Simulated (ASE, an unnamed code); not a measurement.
## A ladder of settings on random fluorite-type alloy of CaF2 and CdF2 (96 atoms)

One fixed geometry of random fluorite-type alloy of CaF2 and CdF2 (96 atoms) is solved on a ladder of settings. A setting counts as converged where the r.m.s. difference of forces stays under 1 % of the r.m.s. force.

Main program and level: unnamed code; Kohn-Sham DFT, PBE, PAW (set soft_2), plane waves.

## Step 1: The structure

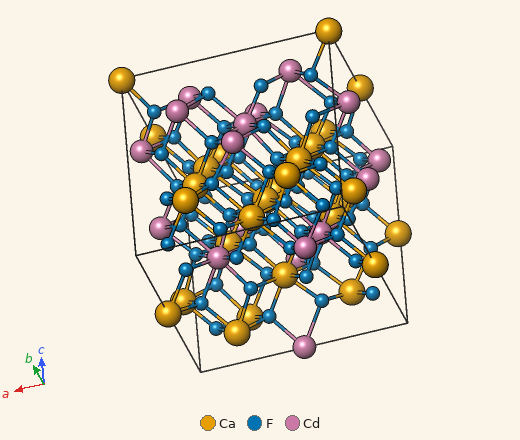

Start, viewed from a free direction; calcium orange, fluorine blue, cadmium pink. Some periodic images of atoms are drawn too.

The cell holds 96 atoms: 20 Ca, 64 F and 12 Cd. Cell: a = 10.871 Å, b = 10.871 Å, c = 10.871 Å, α = 90.0°, β = 90.0°, γ = 90.0°. It derives from CaF2 (fluorite-type) and CdF2, repeated 2×2×2. Fluorite-type CaF2, 2 x 2 x 2 conventional cells, 12 of 32 Ca sites given to Cd at random (x = 0.375), lattice by Vegard's rule (a = 5.436 Å); every coordinate displaced by a Gaussian of 0.09 Å.

Limits known from the start: The host structure and its lattice constant were typed by rule, without a check against the phase diagram. Only the Γ point is sampled in the main run, in a cell whose shortest periodic width is 11 Å.

## Step 2: Plane-wave single point

The first run fixes the reference, at a cutoff of 420 eV.

input.yaml

```yaml
crystal:
  lattice:
    - [10.8712, 0.0, 0.0]
    - [0.0, 10.8712, 0.0]
    - [0.0, 0.0, 10.8712]
  atoms:
    - { symbol: Ca, position: [0.99782, 0.99577, 0.99434] }
    - { symbol: F, position: [0.12147, 0.12205, 0.12148] }
    - { symbol: F, position: [0.36889, 0.37627, 0.37205] }
    - { symbol: Ca, position: [0.99104, 0.24033, 0.23876] }
    - { symbol: F, position: [0.14021, 0.37775, 0.38029] }
    - { symbol: F, position: [0.36473, 0.1243, 0.14673] }
    - { symbol: Ca, position: [0.25046, 0.0027, 0.24394] }
    - { symbol: F, position: [0.39043, 0.12811, 0.36245] }
    - { symbol: F, position: [0.12031, 0.3862, 0.12992] }
    - { symbol: Ca, position: [0.256, 0.24725, 0.9874] }
    - { symbol: F, position: [0.36766, 0.36027, 0.12772] }
    - { symbol: F, position: [0.11481, 0.11488, 0.37952] }
    - { symbol: Ca, position: [0.00578, 0.01057, 0.50083] }
    - { symbol: F, position: [0.13187, 0.12791, 0.62749] }
    - { symbol: F, position: [0.36183, 0.36519, 0.8816] }
    - { symbol: Cd, position: [0.00689, 0.24081, 0.76361] }
    - { symbol: F, position: [0.11574, 0.36648, 0.87479] }
    - { symbol: F, position: [0.37136, 0.11474, 0.62486] }
    - { symbol: Ca, position: [0.2495, 0.01205, 0.75576] }
    - { symbol: F, position: [0.37976, 0.11986, 0.87972] }
    - { symbol: F, position: [0.13229, 0.37534, 0.62427] }
    - { symbol: Ca, position: [0.24367, 0.25466, 0.50403] }
    - { symbol: F, position: [0.3679, 0.37834, 0.62572] }
    - { symbol: F, position: [0.12786, 0.11571, 0.88744] }
    - { symbol: Ca, position: [0.99983, 0.50107, 0.99978] }
    - { symbol: F, position: [0.13428, 0.62656, 0.12432] }
    - { symbol: F, position: [0.36599, 0.87568, 0.38025] }
    - { symbol: Ca, position: [0.00973, 0.74149, 0.26111] }
    - { symbol: F, position: [0.12276, 0.87317, 0.35767] }
    - { symbol: F, position: [0.36546, 0.61165, 0.12314] }
    - { symbol: Cd, position: [0.24469, 0.50501, 0.24593] }
    - { symbol: F, position: [0.36752, 0.62879, 0.3772] }
    - { symbol: F, position: [0.12423, 0.88933, 0.11377] }
    - { symbol: Cd, position: [0.25771, 0.75698, 0.99985] }
    - { symbol: F, position: [0.36844, 0.86655, 0.1147] }
    - { symbol: F, position: [0.11486, 0.64794, 0.36895] }
    - { symbol: Cd, position: [0.00284, 0.49253, 0.49125] }
    - { symbol: F, position: [0.13208, 0.62357, 0.61964] }
    - { symbol: F, position: [0.37563, 0.85952, 0.88017] }
    - { symbol: Cd, position: [0.99787, 0.74322, 0.75956] }
    - { symbol: F, position: [0.13081, 0.87737, 0.86092] }
    - { symbol: F, position: [0.38581, 0.6372, 0.61781] }
    - { symbol: Ca, position: [0.24977, 0.50075, 0.74196] }
    - { symbol: F, position: [0.37553, 0.63612, 0.87018] }
    - { symbol: F, position: [0.13792, 0.88338, 0.62395] }
    - { symbol: Ca, position: [0.25377, 0.75573, 0.49461] }
    - { symbol: F, position: [0.37229, 0.88186, 0.63623] }
    - { symbol: F, position: [0.11468, 0.61304, 0.87494] }
    - { symbol: Cd, position: [0.49671, 0.00659, 0.99868] }
    - { symbol: F, position: [0.62037, 0.12589, 0.12759] }
    - { symbol: F, position: [0.87141, 0.39787, 0.36869] }
    - { symbol: Ca, position: [0.49964, 0.24058, 0.25279] }
    - { symbol: F, position: [0.62089, 0.36884, 0.37544] }
    - { symbol: F, position: [0.87636, 0.12553, 0.13096] }
    - { symbol: Ca, position: [0.74388, 0.99808, 0.24211] }
    - { symbol: F, position: [0.86025, 0.12215, 0.37715] }
    - { symbol: F, position: [0.63179, 0.37304, 0.12572] }
    - { symbol: Ca, position: [0.74971, 0.23654, 0.99846] }
    - { symbol: F, position: [0.87485, 0.36178, 0.11666] }
    - { symbol: F, position: [0.61237, 0.12313, 0.36813] }
    - { symbol: Cd, position: [0.49617, 0.99811, 0.5035] }
    - { symbol: F, position: [0.61599, 0.1034, 0.63738] }
    - { symbol: F, position: [0.87811, 0.36117, 0.89013] }
    - { symbol: Ca, position: [0.50774, 0.23955, 0.73415] }
    - { symbol: F, position: [0.6376, 0.3672, 0.87617] }
    - { symbol: F, position: [0.87735, 0.12511, 0.62401] }
    - { symbol: Cd, position: [0.74701, 0.9973, 0.74834] }
    - { symbol: F, position: [0.87415, 0.13201, 0.87109] }
    - { symbol: F, position: [0.61043, 0.36493, 0.63056] }
    - { symbol: Ca, position: [0.74847, 0.26023, 0.48448] }
    - { symbol: F, position: [0.88715, 0.35927, 0.62495] }
    - { symbol: F, position: [0.62557, 0.12224, 0.86556] }
    - { symbol: Cd, position: [0.50323, 0.50059, 0.99205] }
    - { symbol: F, position: [0.62596, 0.60876, 0.14385] }
    - { symbol: F, position: [0.8659, 0.86136, 0.37675] }
    - { symbol: Ca, position: [0.50158, 0.74964, 0.24238] }
    - { symbol: F, position: [0.64163, 0.88362, 0.38456] }
    - { symbol: F, position: [0.86691, 0.62232, 0.13265] }
    [... 12 atom lines left out ...]
    - { symbol: Ca, position: [0.75945, 0.50499, 0.75305] }
    - { symbol: F, position: [0.86933, 0.62683, 0.88033] }
    - { symbol: F, position: [0.62566, 0.88558, 0.61248] }
    - { symbol: Ca, position: [0.75456, 0.75079, 0.49062] }
    - { symbol: F, position: [0.87037, 0.87526, 0.62239] }
    - { symbol: F, position: [0.62961, 0.61925, 0.87473] }
kpoints:
  mp_grid: { grid: [1, 1, 1] }
hamiltonian:
  xc: pbe
scf:
  occupations: { method: fixed }
output:
  forces: true
  stress: true
  populations: true
  dos:
    method: { smearing: { sigma: 0.15 } }
    de: 0.1
    projected: { site_lists: { Ca: [Ca], Cd: [Cd], F: [F] } }
  eigenvalues: true
  write_density: true
  write_potential: true
  volumetric_format: npy
```

Run with:

```
$ dft run input.yaml --threads 8 --pin off --max-ram 15872MiB --backend cpu --events-out ev --progress --plain --runs-dir out
```

Numbers of over 12 decimals in the logs are rounded to 6 here.

Log:

```text
Engine: dft, aarch64-unknown-linux-gnu
Pseudopotentials: kind: paw
Pseudopotential: Ca, paw, valence charge 10, recommended cutoff 420 eV (normal), Ca.paw
Pseudopotential: F, paw, valence charge 7, recommended cutoff 420 eV (normal), F.paw
Pseudopotential: Cd, paw, valence charge 20, recommended cutoff 420 eV (normal), Cd.paw
[... 5 lines on functional and potentials left out ...]
Crystal: 96 atoms, lattice volume = 1284.791 Å³
Basis set: ecut = 420 eV, 25269 PW (Γ), exchange–correlation on 150×150×150 points (8 copies of the dense FFT grid, shifted against one another)
Bands: 540, of which v1, the nominal top of the filled ones, is band 444 counted from 1 (443 counted from 0)
Symmetry: 1 space group operations
Space group: P1 (ITA 1), of the structure as read, at distance tolerance 1.1e-4 Å
k-points: 1
[... 7 lines on functional and potentials left out ...]
Initial density: superposition of atomic densities (neutral atoms: chi_scale 0, normalization atom), corrected by the library's trained network
Initial wavefunctions: pseudopotential atomic-orbital guess
Functional: x = pbe(κ = 0.804, μ = 0.219515), c = pbe(β = 0.066725)
SCF iter   1: F=—  HF=-187253.755286 eV  |F-HF|=—  |Δ(HF+E_count)|=         —  Δρ=1.32e-3  dr2=2.19e-2  ethr=1.77e-3  ⟨swp⟩=5.0  Hψ=1704  notcnv=0  defer=93
preconditioner: auto → Resta (q_TF=auto, 2.565 Å⁻¹)  ε∞=3.9  [insulator: Δε(μ)=3.830 eV  Ē_g=16.769 eV  n_scr=364 (ndim 8)  ℏωp=28.4 eV  f_vac=0.128  ε∞_Penn≈3.9]
SCF iter   2: F=—  HF=-187253.760965 eV  |F-HF|=—  |Δ(HF+E_count)|=   5.68e-3  Δρ=6.55e-4  dr2=6.07e-3  ethr=2.47e-6  ⟨swp⟩=2.0  Hψ=999  notcnv=0  defer=94
SCF iter   3: F=—  HF=-187253.762513 eV  |F-HF|=—  |Δ(HF+E_count)|=   1.55e-3  Δρ=2.89e-4  dr2=1.97e-3  ethr=6.84e-7  ⟨swp⟩=2.0  Hψ=700  notcnv=0  defer=94
SCF iter   4: F=—  HF=-187253.762390 eV  |F-HF|=—  |Δ(HF+E_count)|=   1.23e-4  Δρ=9.29e-5  dr2=1.21e-4  ethr=2.22e-7  ⟨swp⟩=2.0  Hψ=705  notcnv=0  defer=94
SCF iter   5: F=—  HF=-187253.762441 eV  |F-HF|=—  |Δ(HF+E_count)|=   5.07e-5  Δρ=5.90e-5  dr2=2.90e-5  ethr=1.37e-8  ⟨swp⟩=2.0  Hψ=822  notcnv=0  defer=92
SCF iter   6: F=—  HF=-187253.758293 eV  |F-HF|=—  |Δ(HF+E_count)|=   4.15e-3  Δρ=2.26e-5  dr2=4.60e-6  ethr=3.26e-9  ⟨swp⟩=2.0  Hψ=916  notcnv=0  defer=90
SCF iter   7: F=—  HF=-187253.758296 eV  |F-HF|=—  |Δ(HF+E_count)|=   2.71e-6  Δρ=7.39e-6  dr2=5.53e-7  ethr=5.18e-10  ⟨swp⟩=2.0  Hψ=823  notcnv=0  defer=90
SCF iter   8: F=—  HF=-187253.758297 eV  |F-HF|=—  |Δ(HF+E_count)|=   8.67e-7  Δρ=4.60e-6  dr2=1.81e-7  ethr=1.13e-11  ⟨swp⟩=19.0  Hψ=4834  notcnv=0
SCF iter   9: F=-187253.758297 eV  HF=-187253.758297 eV  |F-HF|=1.05e-8  |Δ(HF+E_count)|=   5.24e-8  Δρ=1.32e-6  dr2=1.42e-8  ethr=1.13e-11  ⟨swp⟩=8.0  Hψ=3066  notcnv=0
SCF 1 converged in 9 iterations: F = -187253.758297 eV  dr2 = 1.42e-8
  greatest PAW one-centre occupation: 1.001 electrons in one spin orbital (limit 2), on the Cd atom at site 78 (counted from 0), in its partial waves of l = 1
SCF converged after 9 iterations
Free energy (F): -187253.758297 eV
Harris-Foulkes:  -187253.758297 eV  (|F-HF|=1.05e-8)
Internal energy: -187253.758297 eV  (E = F + TS)
E sigma→0 (E₀):  -187253.758297 eV
Fermi energy:    5.085429 eV
--- Per-component energies (eV) ---
  E_band       = -9747.733408
  E_kinetic    = 24936.670614
  E_local      = -94124.477453  (includes V_loc(G=0)·N_el)
  E_nonlocal   = 6419.752262
  E_hartree    = 38888.361235
  E_xc         = -10010.728442
  E_vxc        = -12678.495544  (∫ρ·V_xc dr)
  E_paw        = -79051.345991  (= ΣΔE_a)
  E_vpaw       = -12078.032340  (= ΣTr[D̂ρ^β])
  E_aug_tail   = 0.132249  (compensation charges beyond the density's cutoff)
  E_ewald      = -74312.122770
  E_smearing   = -0.000000  (= −TS)
  E_closure    = 0.000000  (closes the sum)
  Σ components = -187253.758297   (vs F -187253.758297, Δ=0.00e0)
--- Forces (eV/Å), atoms counted from 1 ---
  atom   1  Ca     0.11332472    -0.13196395     0.39059310
  atom   2  F     -0.05209925     0.58527573     0.22747304
  atom   3  F      0.50568874    -0.00234298     0.49625673
  atom   4  Ca     0.89473398     0.86266093     0.50243880
  atom   5  F     -1.07526676     0.04655426    -0.24685972
  atom   6  F      0.69141850    -0.07912464    -2.10555208
  atom   7  Ca    -0.81895750    -0.57211836     0.71179905
  atom   8  F     -1.63428309    -0.81417437     1.82206487
  atom   9  F     -0.18803888    -0.57770151    -0.16786018
  atom  10  Ca    -0.99493132    -0.06286725     2.10984905
  atom  11  F      0.40441633     0.40525681    -0.40913885
  atom  12  F      0.75424674     1.07965928    -0.64360242
  atom  13  Ca    -1.01541489    -1.54262584     0.50683283
  atom  14  F     -0.31128650     0.23710954     0.26536913
[...]
atom  95  F      0.42873262     0.03197137     0.69133308
  atom  96  F     -0.38477591     0.22767385     0.00938454
  max |Σ_I F_I| component: 9.37e-5 eV/Å
--- Stress (GPa, compression-positive) ---
        6.280053       0.310835      -0.253287
        0.310835       6.237817      -0.743063
       -0.253287      -0.743063       6.021455
  P = ⅓ Tr σ = 6.1798 GPa (61.798 kbar)
--- Band table (eV) ---
  k-point 0: bands = ["-94.5742", "-94.3850", "-94.1532", "-93.9923", [... 524 levels ...], "14.7629", "14.8068", "14.8489", "14.8749", "14.8941", "14.9003", "14.9413", "14.9825", "14.9972", "15.0156", "15.0351", "15.0571"]
--- Löwdin populations: 96 sites ---
  site symbol       q [e]
     0     Ca      8.2630
     1      F      7.7679
     2      F      7.7515
[...]
95      F      7.7157
  spilling = 0.006604 (of n_electrons = 888.000000)
```

Run time: 15 s. Hardware: 8 threads of Arm Neoverse V2, shared host; peak memory 2.1 GiB; 1.9 min of CPU time.

The run gave:

| Quantity | Value |
| --- | --- |
| free energy | -187253.7583 eV |
| free energy per atom | -1950.5600 eV/atom |
| SCF cycles | 9 |
| pressure | 6.18 GPa |
| r.m.s. force component | 0.8004 eV/Å |
| longest force | 4.131 eV/Å |
| Fermi energy | 5.085 eV |
| gap (highest filled to lowest empty level) | 3.805 eV |
| spilling of the projection | 0.006604 |

The r.m.s. force component of 0.80 eV/Å and the pressure of 6.2 GPa set the scale for the differences below.

## Step 3: Own harder PAW set (1050 eV)

The potentials are swapped, which tests an error that a higher cutoff doesn't remove. Both sets freeze the same number of core electrons. Besides, the cutoff goes from 420 to 1050 eV.

This step: Kohn-Sham DFT, PBE, PAW (dft set), plane waves (unnamed code).

input.yaml, the sections that differ from step 2:

```yaml
hamiltonian:
  xc: pbe
  pseudopotentials: { kind: paw, source: dft }
output:
  forces: true
  stress: true
  populations: intrinsic
  dos:
    method: { smearing: { sigma: 0.08 } }
    de: 0.1
    projected: { site_lists: { Ca: [Ca], Cd: [Cd], F: [F] } }
  eigenvalues: true
# crystal, kpoints, scf: as in step 2
```

Log:

```text
[...]
Crystal: 96 atoms, lattice volume = 1284.791 Å³
Basis set: ecut = 1050 eV, 99561 PW (Γ), exchange–correlation on 240×240×240 points (8 copies of the dense FFT grid, shifted against one another)
Bands: 540, of which v1, the nominal top of the filled ones, is band 444 counted from 1 (443 counted from 0)
Symmetry: 1 space group operations
[...]
k-points: 1
[...]
SCF iter   1: F=—  HF=-187418.423795 eV  |F-HF|=—  |Δ(HF+E_count)|=         —  Δρ=2.03e-1  dr2=4.69e2  ethr=3.10e-3  ⟨swp⟩=6.0  Hψ=1715  notcnv=0  defer=93
[...]
SCF iter  12: F=—  HF=-187271.841823 eV  |F-HF|=—  |Δ(HF+E_count)|=   1.82e-6  Δρ=4.53e-6  dr2=1.72e-7  ethr=2.53e-10  ⟨swp⟩=2.0  Hψ=827  notcnv=0  defer=89
SCF iter  13: F=-187271.841824 eV  HF=-187271.841824 eV  |F-HF|=1.86e-8  |Δ(HF+E_count)|=   2.79e-7  Δρ=1.76e-6  dr2=3.02e-8  ethr=1.13e-11  ⟨swp⟩=17.0  Hψ=3383  notcnv=0
SCF 1 converged in 13 iterations: F = -187271.841824 eV  dr2 = 3.02e-8
[...]
SCF converged after 13 iterations
Free energy (F): -187271.841824 eV
[...]
Internal energy: -187271.841824 eV  (E = F + TS)
E sigma→0 (E₀):  -187271.841824 eV
Fermi energy:    5.050021 eV
[...]
Σ components = -187271.841824   (vs F -187271.841824, Δ=0.00e0)
--- Forces (eV/Å), atoms counted from 1 ---
  atom   1  Ca     0.11287037    -0.13104081     0.38961124
  atom   2  F     -0.05189918     0.58468651     0.22696677
  atom   3  F      0.50601861    -0.00247341     0.49584434
  atom   4  Ca     0.89565523     0.86336273     0.50351543
[...]
atom  96  F     -0.38463547     0.22711802     0.00580941
  max |Σ_I F_I| component: 4.20e-5 eV/Å
--- Stress (GPa, compression-positive) ---
        6.265697       0.310345      -0.253349
        0.310345       6.224329      -0.744584
       -0.253349      -0.744584       6.007308
  P = ⅓ Tr σ = 6.1658 GPa (61.658 kbar)
--- Band table (eV) ---
[...]
--- intrinsic populations: 96 sites ---
  site symbol       q [e]
     0     Ca      8.2717
     1      F      7.8674
     2      F      7.8415
[...]
95      F      7.7892
  spilling = 0.000000 (of n_electrons = 888.000000)
```

Run time: 54 s. Hardware: 8 threads; peak memory 6.7 GiB; 7 min of CPU time.

Keys that differ from the reference: hamiltonian.pseudopotentials.kind = "paw" and hamiltonian.pseudopotentials.source = "dft".

Forces differ from the reference by 2.1 meV/Å r.m.s., 0.26 % of their size. It took 54 s and 13 cycles; the reference's time can't be set against it, since the two runs asked for unlike analyses.

## Step 4: Cutoff 500 eV

A higher cutoff tests whether the basis of the reference is converged. It goes from 420 to 500 eV.

This step: Kohn-Sham DFT, PBE, PAW (set soft_2), plane waves (unnamed code).

input.yaml, the sections that differ from step 3:

```yaml
hamiltonian:
  xc: pbe
output:
  forces: true
  stress: true
  populations: true
  dos:
    method: { smearing: { sigma: 0.08 } }
    de: 0.1
    projected: { site_lists: { Ca: [Ca], Cd: [Cd], F: [F] } }
  eigenvalues: true
basis:
  ecutwfc: "500 eV"
# crystal, kpoints, scf: as in step 3
```

Log:

```text
[...]
Crystal: 96 atoms, lattice volume = 1284.791 Å³
Basis set: ecut = 500 eV, 32531 PW (Γ), exchange–correlation on 160×160×160 points (8 copies of the dense FFT grid, shifted against one another)
Bands: 540, of which v1, the nominal top of the filled ones, is band 444 counted from 1 (443 counted from 0)
Symmetry: 1 space group operations
[...]
k-points: 1
[...]
SCF iter   1: F=—  HF=-187254.035295 eV  |F-HF|=—  |Δ(HF+E_count)|=         —  Δρ=1.77e-3  dr2=2.51e-2  ethr=1.77e-3  ⟨swp⟩=5.0  Hψ=1704  notcnv=0  defer=93
[...]
SCF iter   8: F=—  HF=-187254.039573 eV  |F-HF|=—  |Δ(HF+E_count)|=   8.24e-7  Δρ=4.46e-6  dr2=1.65e-7  ethr=1.13e-11  ⟨swp⟩=15.0  Hψ=3510  notcnv=0
SCF iter   9: F=-187254.039573 eV  HF=-187254.039573 eV  |F-HF|=8.44e-9  |Δ(HF+E_count)|=   2.87e-8  Δρ=1.23e-6  dr2=1.25e-8  ethr=1.13e-11  ⟨swp⟩=4.0  Hψ=1547  notcnv=0
SCF 1 converged in 9 iterations: F = -187254.039573 eV  dr2 = 1.25e-8
[...]
SCF converged after 9 iterations
Free energy (F): -187254.039573 eV
[...]
Internal energy: -187254.039573 eV  (E = F + TS)
E sigma→0 (E₀):  -187254.039573 eV
Fermi energy:    5.086009 eV
[...]
Σ components = -187254.039573   (vs F -187254.039573, Δ=0.00e0)
--- Forces (eV/Å), atoms counted from 1 ---
  atom   1  Ca     0.11319391    -0.13162944     0.39038914
  atom   2  F     -0.05205390     0.58491022     0.22715594
  atom   3  F      0.50587053    -0.00231563     0.49584816
  atom   4  Ca     0.89510444     0.86288250     0.50293656
[...]
atom  96  F     -0.38478859     0.22749802     0.00881014
  max |Σ_I F_I| component: 6.48e-5 eV/Å
--- Stress (GPa, compression-positive) ---
        6.279281       0.311027      -0.253549
        0.311027       6.238571      -0.743629
       -0.253549      -0.743629       6.021471
  P = ⅓ Tr σ = 6.1798 GPa (61.798 kbar)
--- Band table (eV) ---
[...]
--- Löwdin populations: 96 sites ---
  site symbol       q [e]
     0     Ca      8.2633
     1      F      7.7669
     2      F      7.7504
[...]
95      F      7.7147
  spilling = 0.006668 (of n_electrons = 888.000000)
```

Elapsed: 17 s, on 8 threads; peak memory 2.5 GiB; 2.1 min of CPU time.

Forces differ from the reference by 0.44 meV/Å r.m.s., 0.055 % of their size, well within a tolerance of 1 %; the energy by -2.9 meV/atom.

(Part 1 of 3 ends here.)

[Logs are printed without paths, hosts, clocks, repeated set-up lines and the standing remarks that a program may print on its own settings, such as how far it seeks lower states.]

[Hosts, paths, dates, database ids (printed as entryN), source tags and the programs' standing remarks are cut or masked in the printed files.]
